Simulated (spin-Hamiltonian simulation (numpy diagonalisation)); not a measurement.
# EPR of VO²⁺ as the crystal turns

Each point is a computed resonance of the vanadyl ion VO²⁺ at 9.5 GHz for one direction of the field in the zy plane. Spin S = 1/2; g = 1.9847, 1.9941 and 1.9319 along x, y and z; A(⁵¹V) = −173, −155 and −542 MHz along x, y and z.

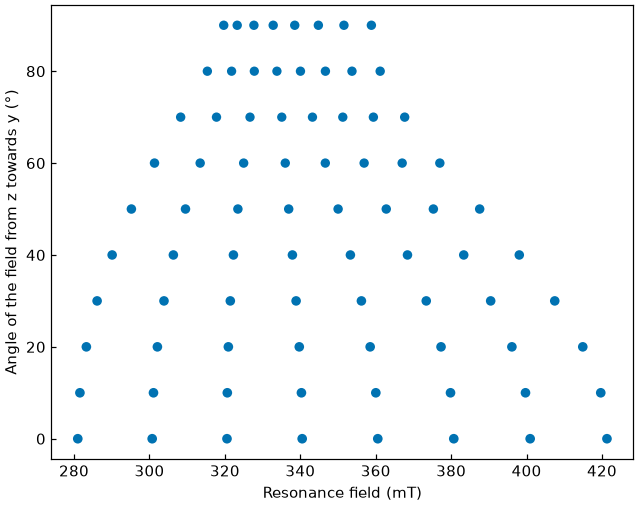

The ⁵¹V nucleus, with spin 7/2, splits the resonance into eight. With the field along z the lines run from 281.0 to 421.3 mT, so |A| = g μ_B ΔB/h = 542 MHz for a mean step of 20.05 mT. With the field along y the lines run from 319.7 to 358.8 mT, so |A| = g μ_B ΔB/h = 156 MHz for a mean step of 5.59 mT.
